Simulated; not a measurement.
## Run report: IrRu2, geometry relaxation

System: IrRu2 (P-3m1, 3 atoms in the cell).
Method: DFT PBE, scalar-relativistic, plane waves, PAW, no spin polarisation.

The structure was made by a generator, so it may or may not be a known phase. Figures and captions count atoms from 1; the log counts them from 0 in places.

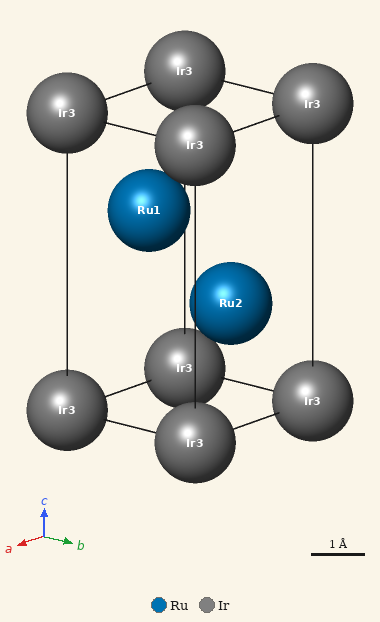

The input geometry (spheres-only view of the cell of the calculation, seen at an oblique angle; atoms are numbered from 1 in the order of the input). An atom can appear more than once, as a periodic image.

Input file:
```yaml
crystal:
  lattice:
    - [2.7059512083, 0.0, 0.0]
    - [-1.3529756042, 2.3434224878, 0.0]
    - [0.0, 0.0, 6.6414463703]
  atoms:
    - { symbol: Ru, position: [0.6666666667, 0.3333333333, 0.6616955179] }
    - { symbol: Ru, position: [0.3333333333, 0.6666666667, 0.3383044821] }
    - { symbol: Ir, position: [0.0, 0.0, 0.0] }
basis:
  ecutwfc: 420
kpoints:
  mp_grid: { grid: [18, 18, 8] }
hamiltonian:
  xc: pbe
scf:
  occupations: { method: fermi_dirac, width: 0.15 }
output:
  forces: true
  stress: true
  eigenvalues: true
relax:
  adjacent_minimum: "off"
  f_tol: 0.001
  max_steps: 60
  cell: { stress_tol: 0.01 }
```

Run on 1 thread of Intel Xeon Gold (Sapphire Rapids), 64 GiB of memory available, shared host.

Run as:
```bash
dft run input.yaml --threads 1 --pin off --max-ram 2560MiB --backend cpu --events-out ev --progress --plain --runs-dir out
```

What the program printed:
```
band count auto-derived: 31 (N_el = 49.0; filled up to band 25; 30 by the electrons, moments and atoms)
Engine: dft, x86_64-unknown-linux-gnu
Pseudopotentials: kind: paw
Pseudopotential: Ru, paw, valence charge 16, recommended cutoff 420 eV (normal), Ru.paw
Pseudopotential: Ir, paw, valence charge 17, recommended cutoff 420 eV (normal), Ir.paw
Functional definition: PBE
  parameter kappa = 0.804
  parameter beta = 0.06672455060314922
  exchange = pbe_x(kappa = kappa, mu = beta*pi^2/3)
  correlation = pbe_c(beta = beta)
Crystal: 3 atoms, lattice volume = 42.115 Å³
Basis set: ecut = 420 eV, 845 PW (Γ), exchange–correlation on 40×40×90 points (8 copies of the dense FFT grid, shifted against one another)
Bands: 31, of which v1, the nominal top of the filled ones, is band 25 counted from 1 (24 counted from 0)
Symmetry: 12 space group operations
Space group: P-3m1 (ITA 164), of the structure as read, at distance tolerance 3.5e-5 Å
k-points: 266 of 2592
Non-local potential: Ru, projectors of the file, l = 0: 3, l = 1: 2, l = 2: 2, l = 3: 1
Non-local potential: Ir, projectors of the file, l = 0: 3, l = 1: 2, l = 2: 2, l = 3: 1
PAW form: soft (Blöchl's): semilocal exchange-correlation on the pseudo side does not see the compensation charge
PAW one-centre angular grid: Ru, 590 points (default); XC on 64 Gauss nodes
PAW one-centre angular grid: Ir, 590 points (default); XC on 64 Gauss nodes
Initial density: superposition of atomic densities (neutral atoms: chi_scale 0, normalization atom), corrected by the library's trained network
Initial wavefunctions: pseudopotential atomic-orbital guess
Functional: x = pbe(κ = 0.804, μ = 0.2195149727645171), c = pbe(β = 0.06672455060314922)
SCF iter   1: F=—  HF=-23692.729502 eV  |F-HF|=—  |Δ(HF+E_count)|=         —  Δρ=5.49e-3  dr2=2.86e-3  ethr=1.77e-3  ⟨swp⟩=4.8  Hψ=27739  notcnv=0
preconditioner: auto → Kerker (q_TF=auto, 2.798 Å⁻¹)  [metal: Δε(μ)=0.007 eV  Ē_g=6.963 eV  σ=0.150 eV  W_gap=0.01  n_scr=10 (ndim 8)  ℏωp=28.6 eV  f_vac=0.000  D(μ)=2.97/eV (n_scr^D=36)]
SCF iter   2: F=—  HF=-23692.732546 eV  |F-HF|=—  |Δ(HF+E_count)|=   3.04e-3  Δρ=3.04e-3  dr2=8.86e-4  ethr=5.84e-6  ⟨swp⟩=2.0  Hψ=16579  notcnv=0
SCF iter   3: F=—  HF=-23692.733221 eV  |F-HF|=—  |Δ(HF+E_count)|=   6.75e-4  Δρ=2.34e-4  dr2=1.22e-5  ethr=1.81e-6  ⟨swp⟩=2.3  Hψ=12187  notcnv=0
SCF iter   4: F=—  HF=-23692.733208 eV  |F-HF|=—  |Δ(HF+E_count)|=   1.29e-5  Δρ=6.71e-5  dr2=1.94e-6  ethr=2.49e-8  ⟨swp⟩=2.0  Hψ=13400  notcnv=0
SCF iter   5: F=—  HF=-23692.733208 eV  |F-HF|=—  |Δ(HF+E_count)|=   1.11e-7  Δρ=1.43e-5  dr2=1.81e-7  ethr=3.97e-9  ⟨swp⟩=2.3  Hψ=10783  notcnv=0
SCF iter   6: F=-23692.733208 eV  HF=-23692.733208 eV  |F-HF|=1.03e-8  |Δ(HF+E_count)|=   5.28e-9  Δρ=6.28e-6  dr2=1.70e-8  ethr=2.04e-10  ⟨swp⟩=3.8  Hψ=23857  notcnv=0
SCF 1 converged in 6 iterations: F = -23692.733208 eV  dr2 = 1.70e-8
  greatest PAW one-centre occupation: 1.000 electrons in one spin orbital (limit 2), on the Ir atom at site 2 (counted from 0), in its partial waves of l = 0
relax step   1: F+E_penalty+E_count = -23692.73320798 eV  Δ(F+E_penalty+E_count) = +0.000e0 eV  max|allowed force component| = 4.369e-3 eV/Å  Δτ_max = 0.0000 Å  P = +0.655 GPa  Ω = 42.115 Å³  (6 SCF iters, dr2 threshold 1.00e-7 eV, accepted)
Crystal: 3 atoms, lattice volume = 42.326 Å³
Initial density: handed on by an earlier stage of this run
Initial wavefunctions: those handed on with the density
iter 1 solved again at ethr=7.27e-8 eV; its pass at ethr=3.10e-3 eV (dr2=3.56e-5 eV) is discarded
SCF iter   1: F=—  HF=-23692.732945 eV  |F-HF|=—  |Δ(HF+E_count)|=         —  Δρ=3.58e-4  dr2=4.51e-5  ethr=7.27e-8  ⟨swp⟩=2.1  Hψ=35834  notcnv=0
preconditioner: auto → Kerker (q_TF=auto, 2.796 Å⁻¹)  [metal: Δε(μ)=0.004 eV  Ē_g=6.920 eV  σ=0.150 eV  W_gap=0.01  n_scr=10 (ndim 8)  ℏωp=28.5 eV  f_vac=0.000  D(μ)=2.99/eV (n_scr^D=36)]
SCF iter   2: F=—  HF=-23692.732927 eV  |F-HF|=—  |Δ(HF+E_count)|=   1.80e-5  Δρ=2.07e-4  dr2=1.32e-5  ethr=7.27e-8  ⟨swp⟩=2.0  Hψ=11362  notcnv=0
iter 3 did not close the SCF: its close was put off for the readings that it lacked (scf_convergence_deferred on its scf_iter line)
SCF iter   3: F=-23692.732925 eV  HF=-23692.732925 eV  |F-HF|=4.91e-9  |Δ(HF+E_count)|=   1.64e-6  Δρ=2.94e-5  dr2=1.77e-7  ethr=2.70e-8  ⟨swp⟩=2.0  Hψ=11341  notcnv=0
iter 4 did not close the SCF: its close was put off for the readings that it lacked (scf_convergence_deferred on its scf_iter line)
SCF iter   4: F=-23692.732925 eV  HF=-23692.732925 eV  |F-HF|=1.56e-10  |Δ(HF+E_count)|=   1.07e-8  Δρ=4.15e-6  dr2=5.35e-9  ethr=3.60e-10  ⟨swp⟩=2.5  Hψ=13923  notcnv=0
iter 5 did not close the SCF: its close was put off for the readings that it lacked (scf_convergence_deferred on its scf_iter line)
SCF iter   5: F=-23692.732925 eV  HF=-23692.732925 eV  |F-HF|=1.42e-10  |Δ(HF+E_count)|=  6.40e-10  Δρ=9.44e-7  dr2=3.84e-10  ethr=1.09e-11  ⟨swp⟩=2.4  Hψ=14265  notcnv=0
SCF iter   6: F=-23692.732925 eV  HF=-23692.732925 eV  |F-HF|=2.91e-11  |Δ(HF+E_count)|=  1.46e-11  Δρ=2.35e-7  dr2=3.91e-11  ethr=1.00e-12  ⟨swp⟩=1.1  Hψ=18484  notcnv=0
SCF 2 converged in 6 iterations: F = -23692.732925 eV  dr2 = 3.91e-11
relax step   2: F+E_penalty+E_count = -23692.73292496 eV  Δ(F+E_penalty+E_count) = +2.830e-4 eV  max|allowed force component| = 7.419e-3 eV/Å  Δτ_max = 0.0009 Å  P = -0.923 GPa  Ω = 42.326 Å³  energy of the carried Pulay correction = -9.809e-5 eV  (6 SCF iters, dr2 threshold 3.00e-7 eV, rejected (line search))
Crystal: 3 atoms, lattice volume = 42.202 Å³
iter 1 solved again at ethr=2.72e-8 eV; its pass at ethr=3.10e-3 eV (dr2=1.33e-5 eV) is discarded
SCF iter   1: F=—  HF=-23692.733361 eV  |F-HF|=—  |Δ(HF+E_count)|=         —  Δρ=2.13e-4  dr2=1.57e-5  ethr=2.72e-8  ⟨swp⟩=2.1  Hψ=35503  notcnv=0
preconditioner: auto → Kerker (q_TF=auto, 2.797 Å⁻¹)  [metal: Δε(μ)=0.004 eV  Ē_g=6.946 eV  σ=0.150 eV  W_gap=0.01  n_scr=10 (ndim 8)  ℏωp=28.6 eV  f_vac=0.000  D(μ)=2.98/eV (n_scr^D=36)]
SCF iter   2: F=—  HF=-23692.733350 eV  |F-HF|=—  |Δ(HF+E_count)|=   1.13e-5  Δρ=1.23e-4  dr2=4.60e-6  ethr=2.72e-8  ⟨swp⟩=1.8  Hψ=10837  notcnv=0
SCF iter   3: F=—  HF=-23692.733347 eV  |F-HF|=—  |Δ(HF+E_count)|=   2.92e-6  Δρ=1.75e-5  dr2=6.19e-8  ethr=9.40e-9  ⟨swp⟩=2.0  Hψ=11338  notcnv=0
SCF iter   4: F=—  HF=-23692.733347 eV  |F-HF|=—  |Δ(HF+E_count)|=   3.43e-9  Δρ=2.42e-6  dr2=1.82e-9  ethr=1.26e-10  ⟨swp⟩=2.5  Hψ=13911  notcnv=0
SCF iter   5: F=—  HF=-23692.733347 eV  |F-HF|=—  |Δ(HF+E_count)|=  3.06e-10  Δρ=6.00e-7  dr2=1.61e-10  ethr=3.72e-12  ⟨swp⟩=2.4  Hψ=14320  notcnv=0
SCF iter   6: F=—  HF=-23692.733347 eV  |F-HF|=—  |Δ(HF+E_count)|=  1.46e-11  Δρ=1.49e-7  dr2=1.74e-11  ethr=1.00e-12  ⟨swp⟩=1.0  Hψ=8246  notcnv=0
SCF iter   7: F=-23692.733347 eV  HF=-23692.733347 eV  |F-HF|=7.28e-12  |Δ(HF+E_count)|=  7.28e-12  Δρ=2.98e-8  dr2=9.77e-13  ethr=1.00e-12  ⟨swp⟩=3.9  Hψ=32648  notcnv=0
SCF 3 converged in 7 iterations: F = -23692.733347 eV  dr2 = 9.77e-13
relax step   3: F+E_penalty+E_count = -23692.73334659 eV  Δ(F+E_penalty+E_count) = -1.386e-4 eV  max|allowed force component| = 3.228e-4 eV/Å  Δτ_max = 0.0003 Å  P = -0.004 GPa  Ω = 42.202 Å³  energy of the carried Pulay correction = -4.061e-5 eV  (7 SCF iters, accepted)
Initial wavefunctions: pseudopotential atomic-orbital guess (no wavefunctions were taken with the density)
iter 1 solved again at ethr=1.77e-8 eV; its pass at ethr=3.10e-3 eV (dr2=8.68e-6 eV) is discarded
SCF iter   1: F=—  HF=-23692.733396 eV  |F-HF|=—  |Δ(HF+E_count)|=         —  Δρ=5.85e-5  dr2=3.25e-8  ethr=1.77e-8  ⟨swp⟩=3.1  Hψ=52683  notcnv=0
SCF iter   2: F=—  HF=-23692.733387 eV  |F-HF|=—  |Δ(HF+E_count)|=   8.12e-6  Δρ=2.98e-5  dr2=8.43e-9  ethr=6.63e-11  ⟨swp⟩=2.1  Hψ=14668  notcnv=0
SCF iter   3: F=—  HF=-23692.733388 eV  |F-HF|=—  |Δ(HF+E_count)|=   6.98e-7  Δρ=5.76e-7  dr2=3.51e-11  ethr=1.72e-11  ⟨swp⟩=1.0  Hψ=8246  notcnv=0
SCF iter   4: F=—  HF=-23692.733388 eV  |F-HF|=—  |Δ(HF+E_count)|=  1.02e-10  Δρ=1.76e-7  dr2=3.35e-12  ethr=1.00e-12  ⟨swp⟩=1.1  Hψ=8279  notcnv=0
iter 5 did not close the SCF: its close was put off for the readings that it lacked (scf_convergence_deferred on its scf_iter line)
SCF iter   5: F=-23692.733388 eV  HF=-23692.733388 eV  |F-HF|=3.64e-12  |Δ(HF+E_count)|=  3.64e-12  Δρ=3.68e-8  dr2=3.05e-13  ethr=1.00e-12  ⟨swp⟩=1.0  Hψ=8246  notcnv=0
iter 6 did not close the SCF: its close was put off for the readings that it lacked (scf_convergence_deferred on its scf_iter line)
SCF iter   6: F=-23692.733388 eV  HF=-23692.733388 eV  |F-HF|=0.00e0  |Δ(HF+E_count)|=  3.64e-12  Δρ=3.88e-9  dr2=2.30e-14  ethr=1.00e-12  ⟨swp⟩=1.0  Hψ=8246  notcnv=0
iter 7 did not close the SCF: its close was put off for the readings that it lacked (scf_convergence_deferred on its scf_iter line)
SCF iter   7: F=-23692.733388 eV  HF=-23692.733388 eV  |F-HF|=0.00e0  |Δ(HF+E_count)|=  3.64e-12  Δρ=1.49e-9  dr2=1.39e-15  ethr=1.00e-12  ⟨swp⟩=1.0  Hψ=8246  notcnv=0
iter 8 did not close the SCF: its close was put off for the readings that it lacked (scf_convergence_deferred on its scf_iter line)
SCF iter   8: F=-23692.733388 eV  HF=-23692.733388 eV  |F-HF|=7.28e-12  |Δ(HF+E_count)|=  3.64e-12  Δρ=8.20e-10  dr2=1.17e-16  ethr=1.00e-12  ⟨swp⟩=1.0  Hψ=8246  notcnv=0
SCF iter   9: F=-23692.733388 eV  HF=-23692.733388 eV  |F-HF|=0.00e0  |Δ(HF+E_count)|=    0.00e0  Δρ=1.69e-10  dr2=3.15e-17  ethr=1.00e-12  ⟨swp⟩=2.0  Hψ=20238  notcnv=0
SCF 4 converged in 9 iterations: F = -23692.733388 eV  dr2 = 3.15e-17
relax step   4: F+E_penalty+E_count = -23692.73338814 eV  Δ(F+E_penalty+E_count) = -4.155e-5 eV  max|allowed force component| = 3.174e-4 eV/Å  Δτ_max = 0.0000 Å  P = -0.005 GPa  Ω = 42.202 Å³  stress off target by 5.31e-3 GPa  SCF on the basis re-selected at this cell (its energy is not comparable with the rows above)  (9 SCF iters)
```

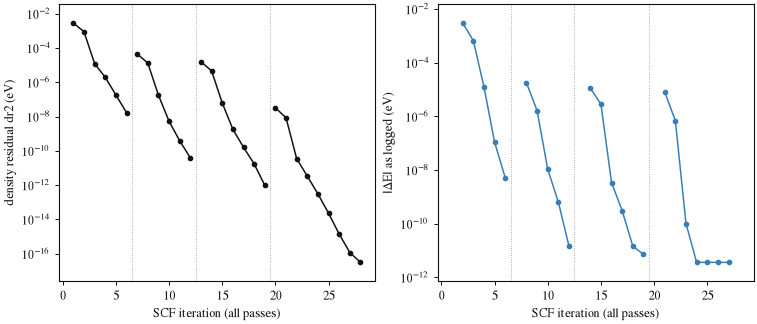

Convergence of the self-consistent field: density residual dr2 and size of the energy change against the SCF iteration. The dotted lines part the SCF passes of the relaxation: geometry steps, rejected trials and re-solves on a re-selected basis. The passes take 6, 6, 7 and 9 iterations.

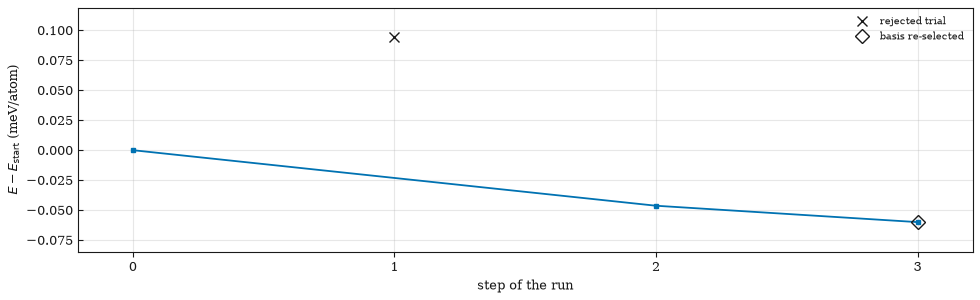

Progress of the relaxation, step by step (the first geometry is step 0 here and step 1 in the log). The atoms keep their places relative to the cell (all moves are under 0.005 Å). Cell: a = b 2.706 → 2.708 Å (+0.1 %), c 6.641 → 6.646 Å (+0.1 %). Volume +0.2 %. The space group stays P-3m1 (No. 164). After 2 geometry steps the energy has fallen by next to nothing (0.0 meV per atom). The largest force component goes from 0.0044 to 0.00032 eV/Å. The pressure goes from 0.65 to −0.01 GPa. The line search rejected the trial step at point 1 (counted from 0) and went back. A last SCF at the same geometry on a re-selected plane-wave basis shifts the energy by next to nothing (0.0 meV per atom).

```
basis re-selected at this cell: Δ(F+E_penalty+E_count) = -4.155e-5 eV, ΔP = -0.002 GPa vs the last step (what re-selecting the basis moved, of the pressure what is left beyond the Pulay correction that the steps carried, after the strain that the cell walked since its last selection, with what the two solves' SCF thresholds leave and, on support functions, any second-order correction that the steps lacked; it is no measure of the basis error at this ecutwfc). This SCF's stress stands 5.31e-3 GPa from its target on what of the cell is left free (relax.cell.stress_tol is 1.00e-2 GPa) and its largest allowed force component is 3.17e-4 eV/Å (relax.f_tol is 1.00e-3 eV/Å): within both
SCF converged after 9 iterations
Free energy (F): -23692.733388 eV
Harris-Foulkes:  -23692.733388 eV  (|F-HF|=0.00e0)
Internal energy: -23692.510921 eV  (E = F + TS)
E sigma→0 (E₀):  -23692.622155 eV
Entropy (-TS):   -0.222467 eV (-74.156 meV/atom)
Fermi energy:    23.592743 eV
--- Per-component energies (eV) ---
  E_band       = -216.445601
  E_kinetic    = 1649.449949
  E_local      = -3650.631121  (includes V_loc(G=0)·N_el)
  E_nonlocal   = 758.928017
  E_hartree    = 1239.369080
  E_xc         = -648.588491
  E_vxc        = -777.918568  (∫ρ·V_xc dr)
  E_paw        = -16144.749480  (= ΣΔE_a)
  E_vpaw       = -675.011737  (= ΣTr[D̂ρ^β])
  E_aug_tail   = -0.000301  (compensation charges beyond the density's cutoff)
  E_ewald      = -6896.288575
  E_smearing   = -0.222467  (= −TS)
  E_closure    = 0.000000  (closes the sum)
  Σ components = -23692.733388   (vs F -23692.733388, Δ=0.00e0)
--- Forces (eV/Å), atoms counted from 1 ---
  atom   1  Ru     0.00000000    -0.00000000     0.00031736
  atom   2  Ru    -0.00000000     0.00000000    -0.00031736
  atom   3  Ir     0.00000000    -0.00000000     0.00000000
  max |Σ_I F_I| component: 1.31e-31 eV/Å
--- Stress (GPa, compression-positive) ---
       -0.005310      -0.000000      -0.000000
       -0.000000      -0.005310      -0.000000
       -0.000000      -0.000000      -0.005192
  P = ⅓ Tr σ = -0.0053 GPa (-0.053 kbar)
--- Band table (eV; the first three rows and the last of 266) ---
  k-point 0: bands = ["-68.9754", "-49.4495", "-49.3505", "-25.8263", "-25.5562", "-25.5562", "-19.7030", "-19.1264", "-19.0104", "-19.0104", "-18.9275", "-18.9275", "14.2538", "16.8711", "17.7291", "20.2715", "20.2715", "20.5775", "20.9592", "20.9592", "21.1491", "21.1491", "21.3153", "21.6730", "23.1546", "23.1546", "23.8268", "23.8268", "24.2603", "24.2603", "35.5323"]
  k-point 1: bands = ["-68.9754", "-49.4495", "-49.3504", "-25.8265", "-25.5562", "-25.5562", "-19.7004", "-19.1290", "-19.0104", "-19.0104", "-18.9276", "-18.9276", "14.3001", "16.8523", "17.6792", "20.2715", "20.2715", "20.3987", "20.9533", "20.9533", "20.9770", "21.1887", "21.1887", "22.3078", "23.1225", "23.1225", "23.6201", "23.6201", "24.4748", "24.4748", "34.6768"]
  k-point 2: bands = ["-68.9754", "-49.4496", "-49.3503", "-25.8267", "-25.5561", "-25.5561", "-19.6941", "-19.1352", "-19.0102", "-19.0102", "-18.9277", "-18.9277", "14.4220", "16.7999", "17.5353", "20.0779", "20.2685", "20.2685", "20.7953", "20.9696", "20.9696", "21.2594", "21.2594", "23.0220", "23.0220", "23.1335", "23.3655", "23.3655", "24.7684", "24.7684", "33.6207"]
  k-point 265: bands = ["-68.9242", "-49.2820", "-49.2820", "-25.9901", "-25.9901", "-25.7258", "-19.5781", "-19.5781", "-19.5647", "-19.3934", "-19.2029", "-19.2029", "18.7026", "18.7026", "18.9357", "18.9658", "18.9658", "19.0863", "20.2934", "20.2934", "20.5970", "22.4172", "22.4172", "22.8717", "24.7057", "24.9065", "24.9065", "30.4499", "31.0934", "31.1622", "31.1622"]
--- Relaxed structure (3 steps of the walk, 2 accepted, 1 SCFs on fresh bases) ---
  F+E_penalty+E_count = -23692.73338814 eV   max|allowed force component| = 3.174e-4 eV/Å   (the final SCF, on the basis selected at the relaxed cell)
  cell:  # Å, volume = 42.2020 Å³
    - [2.7079242389600413, 2.8888560066223753e-11, 4.7932787281755156e-33]
    - [-1.3539621195050389, 2.345131182448594, 5.2137127367549745e-33]
    - [1.7646827950593312e-32, 2.5980052260595705e-32, 6.645522170798879]
  atoms:
    - { symbol: Ru, position: [0.6666666666666666, 0.33333333333333337, 0.661643332325738] }
    - { symbol: Ru, position: [0.3333333333333334, 0.6666666666666667, 0.3383566676742622] }
    - { symbol: Ir, position: [2.0483923946256105e-35, 1.4268141543048859e-36, -4.027590605112422e-37] }
```

Trajectory as extended XYZ (Å, eV, eV/Å), 4 frames, from step=1 to step=4:
```
3
Lattice="2.7060 0.0000 0.0000 -1.3530 2.3434 0.0000 0.0000 0.0000 6.6414" Properties=species:S:1:pos:R:3:forces:R:3 step=1 energy=-23692.73321 pressure_GPa=0.65
Ru    1.3530    0.7811    4.3946    0.0000   0.0000  -0.0044
Ru    0.0000    1.5623    2.2468    0.0000   0.0000   0.0044
Ir    0.0000    0.0000    0.0000    0.0000   0.0000   0.0000
3
Lattice="2.7107 0.0000 0.0000 -1.3553 2.3475 0.0000 0.0000 0.0000 6.6516" Properties=species:S:1:pos:R:3:forces:R:3 step=2 energy=-23692.73293 pressure_GPa=-0.92 accepted=F
Ru    1.3553    0.7825    4.4004    0.0000   0.0000   0.0074
Ru    0.0000    1.5650    2.2511    0.0000   0.0000  -0.0074
Ir    0.0000    0.0000    0.0000    0.0000   0.0000   0.0000
3
Lattice="2.7079 0.0000 0.0000 -1.3540 2.3451 0.0000 0.0000 0.0000 6.6455" Properties=species:S:1:pos:R:3:forces:R:3 step=3 energy=-23692.73335 pressure_GPa=-0.00
Ru    1.3540    0.7817    4.3970    0.0000   0.0000   0.0003
Ru    0.0000    1.5634    2.2486    0.0000   0.0000  -0.0003
Ir    0.0000    0.0000    0.0000    0.0000   0.0000   0.0000
3
Lattice="2.7079 0.0000 0.0000 -1.3540 2.3451 0.0000 0.0000 0.0000 6.6455" Properties=species:S:1:pos:R:3:forces:R:3 step=4 energy=-23692.73339 pressure_GPa=-0.01
Ru    1.3540    0.7817    4.3970    0.0000   0.0000   0.0003
Ru    0.0000    1.5634    2.2486    0.0000   0.0000  -0.0003
Ir    0.0000    0.0000    0.0000    0.0000   0.0000   0.0000
```

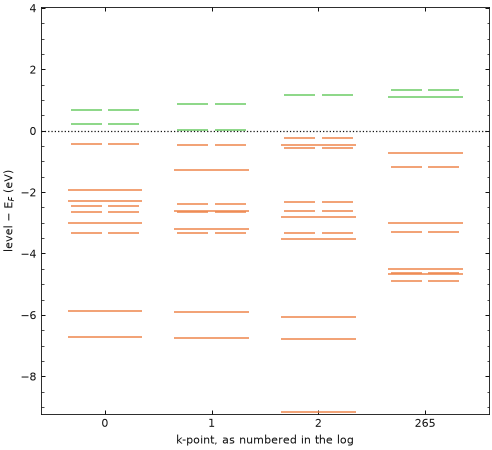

Kohn–Sham levels near the Fermi level (dotted) at the few k-points that the log prints; levels within 0.02 eV of each other stand side by side. The system is metallic on the full mesh.

Results in brief:

```tsv
quantity	value
outcome	converged
space group (tolerance 0.01 Å)	P-3m1 (164)
electrons treated	49
free energy	−23692.7334 eV
Fermi energy	23.593 eV
gap on the k-point mesh	none (metallic)
pressure	−0.01 GPa
final volume	42.20 Å³
largest force (length of the vector) at the end	under 0.001 eV/Å
final cell	a = 2.708 Å, b = 2.708 Å, c = 6.646 Å, α = 90.00°, β = 90.00°, γ = 120.00°
wall time	32 s
peak memory	0.58 GiB
```

Remarks:

Spin–orbit coupling is left out, which matters for Ir.
